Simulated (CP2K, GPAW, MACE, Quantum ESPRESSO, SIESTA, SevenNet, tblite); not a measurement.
**Running random wurtzite alloy of AlN and GaN (72 atoms) with SIESTA**

How near does SIESTA come to plane waves for random wurtzite alloy of AlN and GaN (72 atoms)?

Program: SIESTA 5.4.2. Level of theory: the method is named at each step. Results are calculated unless marked as measured.

## 1. Starting point

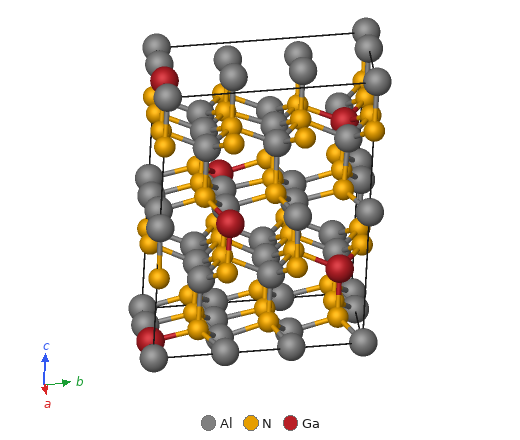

The starting structure, seen slightly off an axis (aluminium grey, nitrogen orange, gallium red). Bonds to atoms that aren't drawn are left out. Some periodic images of atoms are drawn too.

The cell holds 72 atoms: 32 Al, 36 N and 4 Ga. Its edges and angles: a = 9.362 Å, b = 9.362 Å, c = 10.009 Å, α = 90.0°, β = 90.0°, γ = 120.0°. It derives from AlN (wurtzite), repeated 3×3×2. Wurtzite AlN, 3 x 3 x 2 conventional cells, 4 of 36 Al sites given to Ga at random (x = 0.111), lattice by Vegard's rule (a = 3.121 Å, c = 5.005 Å); not relaxed, displaced by a Gaussian of 0.02 Å. Then every atom was moved at random, 0.03 Å r.m.s. a Cartesian component.

The yardstick, on the same geometry:

| Item | Value |
| --- | --- |
| method | Kohn-Sham DFT, PBE, SSSP efficiency 1.3.0 pseudopotentials, plane waves (Quantum ESPRESSO 7.5); sssp-pbe-1.3.0-efficiency, cutoffs 70/560 Ry, Γ point |
| r.m.s. force component | 0.9384 eV/Å |
| longest force | 3.495 eV/Å |
| pressure | 5.472 GPa |
| gap (highest filled to lowest empty level) | 3.711 eV |
| time | 3.2 min on 4 MPI ranks of Arm Neoverse V2, shared host |
| CPU time | 13 min |

## 2. PBE, DZP, shift 0.01 Ry, mesh 500 Ry

Method: Kohn-Sham DFT, PBE, PseudoDojo 0.4.1 norm-conserving pseudopotentials (converted to PSML), numerical atomic orbitals (DZP), diagonalisation.

The .psml files are PseudoDojo norm-conserving potentials that we converted to this format, checked against plane waves on the same files for H, C, O, Si, Ge and Ca alone.

input.fdf

```
SystemLabel cell
NumberOfAtoms 72
NumberOfSpecies 3
%block ChemicalSpeciesLabel
  1 13 Al
  2 7 N
  3 31 Ga
%endblock ChemicalSpeciesLabel
LatticeConstant 1.0 Ang
%block LatticeVectors
  9.36180 0.00000 0.00000
  -4.68090 8.10756 0.00000
  0.00000 0.00000 10.00920
%endblock LatticeVectors
PAO.BasisSize DZP
PAO.EnergyShift 0.01 Ry
XC.Functional GGA
XC.Authors PBE
MeshCutoff 500 Ry
%block kgrid_Monkhorst_Pack
  1 0 0 0.0
  0 1 0 0.0
  0 0 1 0.0
%endblock kgrid_Monkhorst_Pack
SolutionMethod diagon
OccupationFunction FD
ElectronicTemperature 580 K
SCF.Mixer.Method Pulay
SCF.Mixer.Weight 0.15
SCF.Mixer.History 8
SCF.Mix Hamiltonian
MaxSCFIterations 300
SCF.DM.Tolerance 1e-04
SCF.H.Tolerance 1.0e-3 eV
WriteForces T
Write.HirshfeldPop T
Write.VoronoiPop T
Write.DM F
Write.H F
XML.Write F
AtomicCoordinatesFormat Fractional
%block AtomicCoordinatesAndAtomicSpecies
  1.00000 0.00388 0.00148 1
  0.10571 0.21774 0.05837 2
  0.11484 0.22734 0.25012 1
  0.99752 0.00852 0.30637 2
  0.99939 0.00155 0.50097 1
  0.10611 0.22133 0.55395 2
  0.10951 0.22379 0.75483 1
  0.99925 0.00239 0.81261 2
  0.00288 0.34374 0.00526 1
  0.10531 0.55052 0.05827 2
  0.11062 0.55490 0.24848 1
  0.00159 0.33347 0.30965 2
  0.99997 0.33629 0.49725 3
  0.11286 0.55450 0.56257 2
  0.10970 0.55586 0.74868 1
  0.99994 0.33236 0.80424 2
  0.99546 0.66007 0.00421 1
  0.11231 0.88674 0.05926 2
  0.10693 0.88821 0.25198 1
  0.99548 0.66779 0.30901 2
  0.98791 0.65853 0.50284 1
  0.11239 0.88736 0.56077 2
  0.11625 0.88651 0.74389 1
  0.99455 0.67321 0.80505 2
  0.33307 0.99905 0.00125 1
  0.44411 0.22020 0.05491 2
  0.44998 0.22250 0.24775 1
  0.33099 0.00129 0.31171 2
  0.33154 0.99528 0.49759 1
  0.44940 0.21924 0.55584 2
  0.44524 0.22289 0.75385 1
  0.32525 0.99906 0.81063 2
  0.33744 0.32588 0.00071 1
  0.44973 0.55845 0.05360 2
  0.43920 0.55234 0.24830 1
  0.33735 0.33953 0.31439 2
  0.33714 0.33292 0.50135 1
  0.44708 0.56378 0.55137 2
  0.44237 0.55949 0.75402 1
  0.33500 0.32858 0.80117 2
  0.32934 0.66303 0.99505 1
  0.44184 0.88835 0.06127 2
  0.44675 0.89043 0.24850 1
  0.33670 0.67148 0.30839 2
  0.33484 0.66699 0.50202 1
  0.44119 0.89221 0.56280 2
  0.44761 0.89386 0.75017 3
  0.33581 0.67266 0.80589 2
  0.66984 0.00576 0.00315 3
  0.77556 0.22301 0.05519 2
  0.78450 0.22402 0.24939 1
  0.66716 0.99492 0.31262 2
  0.67010 0.01098 0.50503 1
  0.77138 0.22170 0.56268 2
  0.77825 0.21906 0.75308 1
  0.66931 0.00298 0.80954 2
[... 12 atom lines left out ...]
  0.66879 0.65922 0.49855 1
  0.77576 0.88402 0.55213 2
  0.78061 0.89411 0.74900 1
  0.67046 0.66807 0.81425 2
%endblock AtomicCoordinatesAndAtomicSpecies
```

The run is started by

```console
OMP_NUM_THREADS=1 mpirun -np 2 siesta < input.fdf > output.txt
```

The program printed:

```text
Version         : 5.4.2
reinit: System Name:
reinit: System Label: cell
initatom: Reading input for the pseudopotentials and atomic orbitals ----------
Species number:   1 Atomic number:   13 Label: Al
Species number:   2 Atomic number:    7 Label: N
Species number:   3 Atomic number:   31 Label: Ga
Ground state valence configuration (from tables):   3s02  3p01  3d00  4f00
Ground state valence configuration (from tables):   2s02  2p03  3d00  4f00
Ground state valence configuration (from tables):   4s02  4p01  4d00  4f00
---- Processing specs for species: Al
GGA--PBE XC_GGA_X_PBE--XC_GGA_C_PBE pb
---- Processing specs for species: N
GGA--PBE XC_GGA_X_PBE--XC_GGA_C_PBE pb
---- Processing specs for species: Ga
GGA--PBE XC_GGA_X_PBE--XC_GGA_C_PBE pb
Semicore shell(s) with 10 electrons included in the valence for Ga
Semicore shell(s): 3d
Fallback to non-perturbative polarization scheme for Ga
Please see the manual if this is not desired in principle
Al pseudopotential only contains V_ls up to l=2 -- lmxkb reset.
N pseudopotential only contains V_ls up to l=1 -- lmxkb reset.
Ga pseudopotential only contains V_ls up to l=2 -- lmxkb reset.
Using PAO.SplitTailNorm
%block ChemicalSpeciesLabel
    1   13 Al                      # Species index, atomic number, species label
    2    7 N                       # Species index, atomic number, species label
    3   31 Ga                      # Species index, atomic number, species label
%endblock ChemicalSpeciesLabel
%block PAO.Basis                 # Define Basis set
Al                    2                    # Species label, number of l-shells
 n=3   0   2                         # n, l, Nzeta
   6.130      4.449
   1.000      1.000
 n=3   1   2 P   1                   # n, l, Nzeta, Polarization, NzetaPol
   7.969      5.883
[...]
N                     2                    # Species label, number of l-shells
 n=2   0   2                         # n, l, Nzeta
[...]
n=2   1   2 P   1                   # n, l, Nzeta, Polarization, NzetaPol
[...]
Ga                    4                    # Species label, number of l-shells
 n=4   0   2                         # n, l, Nzeta
[...]
n=4   1   2                         # n, l, Nzeta
   7.969      5.866
   1.000      1.000
 n=3   2   1                         # n, l, Nzeta
   3.094
   1.000
 n=4   2   1                         # n, l, Nzeta
   7.969
   1.000
%endblock PAO.Basis
coor:   Atomic-coordinates input format  =     Fractional
siesta: System type = bulk
initatomlists: Number of atoms, orbitals, and projectors:     72   956   936
siesta: ******************** Simulation parameters ****************************
Total number of electrons:   328.000000
Total ionic charge:   328.000000
 Kpoints in:            1 . Kpoints trimmed:            1
siesta: k-grid: Number of k-points = 1
siesta: k-points from Monkhorst-Pack grid
siesta: k-cutoff (effective) =     4.681 Ang
siesta: k-point supercell and displacements
siesta: k-grid:     1     0     0      0.000
siesta: k-grid:     0     1     0      0.000
siesta: k-grid:     0     0     1      0.000
                     ====================================
                        Single-point calculation
                     ====================================
outcell: Unit cell vectors (Ang):
        9.361800    0.000000    0.000000
       -4.680900    8.107560    0.000000
        0.000000    0.000000   10.009200
outcell: Cell vector modules (Ang)   :    9.361800    9.361803   10.009200
outcell: Cell angles (23,13,12) (deg):     90.0000     90.0000    120.0000
outcell: Cell volume (Ang**3)        :    759.7118
Gamma-point calculation with interaction between periodic images
Gamma-point calculation with interaction between periodic images
Some features might not work optimally:
Some features might not work optimally:
e.g. DM initialization from atomic data
e.g. DM initialization from atomic data
new_DM -- step:     1
Initializing Density Matrix...
Attempting to read DM from file... Failed...
DM filled with atomic data:
InitMesh: MESH = 120 x 120 x 144 = 2073600
InitMesh: Mesh cutoff (required, used) =   500.000   572.042 Ry
stepf: Fermi-Dirac step function
        iscf     Eharris(eV)        E_KS(eV)     FreeEng(eV)     dDmax    Ef(eV) dHmax(eV)
   scf:    1   -20240.748863   -20495.739687   -20495.739687  1.587167 -5.496769  9.042018
   scf:    2   -20583.501898   -20543.201780   -20543.201780  0.063032 -5.072371  5.363982
   scf:    3   -20581.639240   -20571.232594   -20571.232594  0.099948 -4.515756  1.351243
[...]
scf:   10   -20571.356691   -20571.356682   -20571.356682  0.000231 -4.521580  0.002134
   scf:   11   -20571.356683   -20571.356682   -20571.356682  0.000064 -4.521269  0.000317
SCF Convergence by DM+H criterion
max |DM_out - DM_in|         :     0.0000641738
max |H_out - H_in|      (eV) :     0.0003174405
SCF cycle converged after 11 iterations
Using DM_out to compute the final energy and forces
siesta: E_KS(eV) =           -20571.3567
siesta: E_KS - E_eggbox =    -20571.3567
siesta: Atomic forces (eV/Ang):
     1    0.253825   -1.519048   -0.161502
     2    0.497483    1.959150    0.221509
     3    0.381927   -0.491675    0.204000
[...]
71    0.518996   -0.853207   -0.356099
    72   -1.158779    0.247560   -1.015746
----------------------------------------
   Tot   -0.003673    0.003075   -0.000849
----------------------------------------
   Max    3.134074
   Res    0.966946    sqrt( Sum f_i^2 / 3N )
----------------------------------------
   Max    3.134074    constrained
Stress tensor Voigt[x,y,z,yz,xz,xy] (kbar):      -76.70      -87.76      -53.39        0.77       -4.66       -1.33
(Free)E + p*V (eV/cell)   -20536.9242
Target enthalpy (eV/cell)   -20571.3567
siesta: Program's energy decomposition (eV):
siesta: Ebs     =     -4396.385964
siesta: Eions   =     29875.916371
siesta: Ena     =      5731.003811
siesta: Ekin    =     14754.561196
siesta: Enl     =     -4821.542821
siesta: DEna    =       -73.311237
siesta: DUscf   =        33.692218
siesta: Ex      =     -5851.177931
siesta: Ec      =      -468.665548
siesta: Exc     =     -6319.843479
siesta: Eharris =    -20571.356683
siesta: Etot    =    -20571.356682
siesta: FreeEng =    -20571.356682
siesta: Final energy (eV):
siesta:  Band Struct. =   -4396.385964
siesta:       Kinetic =   14754.561196
siesta:       Hartree =    6537.116289
siesta:         Exch. =   -5851.177931
siesta:         Corr. =    -468.665548
siesta:   Exch.-corr. =   -6319.843479
siesta:  Ion-electron =  -26356.842993
siesta:       Ion-ion =   -9186.347696
siesta:         Total =  -20571.356682
siesta:         Fermi =      -4.521269
siesta: Stress tensor (static) (eV/Ang**3):
siesta:    -0.047872   -0.000830   -0.002909
siesta:    -0.000830   -0.054777    0.000481
siesta:    -0.002909    0.000480   -0.033320
siesta: Cell volume =        759.711845 Ang**3
siesta: Pressure (static):
siesta:                Solid            Molecule  Units
siesta:           0.00049363         -0.00000700  Ry/Bohr**3
siesta:           0.04532310         -0.00064308  eV/Ang**3
siesta:          72.61561571         -1.03033204  kBar
    Orbital volume contribution        =          51.903065 eV
    (Free)E + p_basis*V_orbitals       =      -20519.453618 eV
    (Free)Eharris+ p_basis*V_orbitals  =      -20519.453619 eV
Hirshfeld Atomic Populations:
Atom #   charge [q] valence [e]  Species
     1     0.297456    2.702544  Al
     2    -0.315461    5.315461  N
     3     0.300286    2.699714  Al
     4    -0.327121    5.327121  N
     5     0.296935    2.703065  Al
     6    -0.326734    5.326734  N
[...]
13     0.431287   12.568713  Ga
[...]
47     0.427022   12.572978  Ga
[...]
49     0.418025   12.581975  Ga
[...]
--------------------
 Total     0.000016
Voronoi Atomic Populations:
Atom #   charge [q] valence [e]  Species
[...]
49     0.483851   12.516149  Ga
[...]
67     0.476761   12.523239  Ga
[...]
69     0.388729    2.611271  Al
    70    -0.414201    5.414201  N
    71     0.399286    2.600714  Al
    72    -0.410062    5.410062  N
--------------------
 Total     0.000016
```

Banners, paths, timers and routine set-up lines are dropped from the logs unmarked, and long logs keep their key lines alone; longer cuts are marked.

Against the reference:

```
r.m.s. force component                           : 0.9669 eV/Å
r.m.s. difference of force components            : 43.29 meV/Å
longest difference of force vectors              : 170.9 meV/Å
force difference over r.m.s. force               : 4.613 %
slope of forces against the reference's          : 1.03
correlation of force components                  : 0.9994
gap (highest filled to lowest empty level) : 3.808 eV
gap difference                                   : 0.0979 eV
pressure                                         : 7.261 GPa
pressure difference                              : 1.79 GPa
```

Length of the force difference by element (eV/Å):

| element | atoms | mean | most |
| --- | --- | --- | --- |
| Al | 32 | 0.047 | 0.091 |
| Ga | 4 | 0.037 | 0.042 |
| N | 36 | 0.078 | 0.17 |

Levels nearest the highest filled one (eV from it): -0.80, -0.77, -0.73, -0.71, -0.66, -0.64, -0.57, -0.51, -0.48, -0.21, -0.14, 0.00, 3.81, 4.71, 4.79, 5.18, 5.27, 5.32, 5.40, 5.47, 5.54, 5.57, 5.66, 5.69.

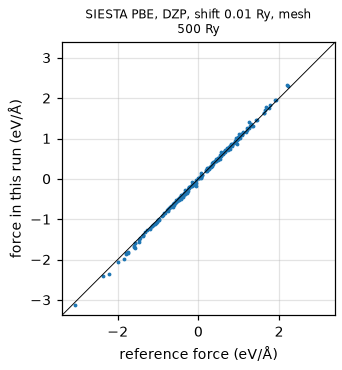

Force components against those of the reference; the line marks equality.

A closer look about Al9, which bears the longest force: 9 atoms, nearest first, numbered in the order of the input, with positions taken from that point.

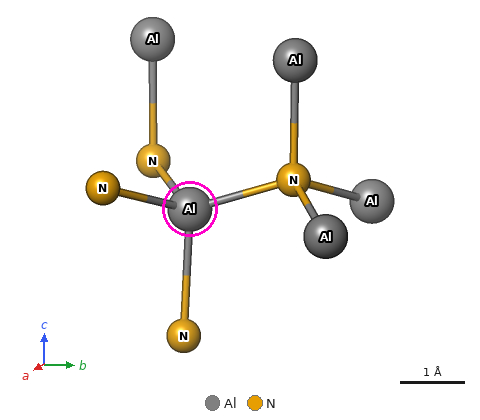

The atoms of the table, within 3.0 Å (arrows a, b, c point along x, y, z); some may hide others; the central atom is ringed.

```csv
atom,x,y,z,distance (Å),Hirshfeld charge (e),Fx,Fy,Fz (eV/Å)
Al9,0.00,0.00,0.00,0.00,0.31,0.50,-3.13,-1.66
N10,-0.01,1.68,0.53,1.76,-0.31,0.57,1.71,0.44
N50,-1.56,-0.98,0.50,1.91,-0.32,0.44,2.34,1.10
N2,1.55,-1.02,0.53,1.93,-0.32,0.50,1.96,0.22
N16,0.03,-0.09,-2.01,2.01,-0.32,-0.39,0.96,1.45
Al11,0.02,1.71,2.43,2.98,0.32,0.02,0.86,0.94
Al17,-1.55,2.56,-0.01,3.00,0.33,-0.75,1.64,-1.06
Al51,-1.48,-0.97,2.44,3.02,0.30,-0.90,-1.14,0.24
Al41,1.56,2.59,-0.10,3.02,0.32,0.51,0.82,0.75
```

Forces lie 4.6 % from the reference's.

## 3. Outcome

```
force difference from the reference : SIESTA PBE, DZP, shift 0.01 Ry, mesh 500 Ry, 4.6 %
```

In words: The PBE run in local orbitals differs by 4.6 % (SIESTA PBE, DZP, shift 0.01 Ry, mesh 500 Ry); basis, grid and potentials can all enter. At the same functional, the gap of SIESTA PBE, DZP, shift 0.01 Ry, mesh 500 Ry lies 0.10 eV above the reference's 3.71 eV. These are spacings on the run's k-points, which needn't hold the band edges. In pressure, SIESTA PBE, DZP, shift 0.01 Ry, mesh 500 Ry misses by +1.8 GPa, at the same functional. The reference's pressure holds the uncorrected Pulay stress of its 70 Ry basis, so small pressure differences, and their order, may be the reference's own error. The reference's stress is far from hydrostatic: its diagonal is 5.9, 6.9, 3.6 GPa, compression counted positive. The host structure and its lattice constant were typed by rule, without a check against the phase diagram. The reference's pressure of 5.5 GPa belongs to a cell and atoms that aren't relaxed at this level. The electronic-structure runs sample only Γ, in a cell whose shortest periodic width is 8 Å.

[Also dropped from logs without a mark: logging warnings of Python, and SIESTA's first energy breakdown and zero terms.]

[Logs are printed without paths, hosts, clocks, repeated set-up lines and the standing remarks that a program may print on its own settings, such as how far it seeks lower states.]

[Hosts, paths, dates, database ids (printed as entryN), source tags and the programs' standing remarks are cut or masked in the printed files.]
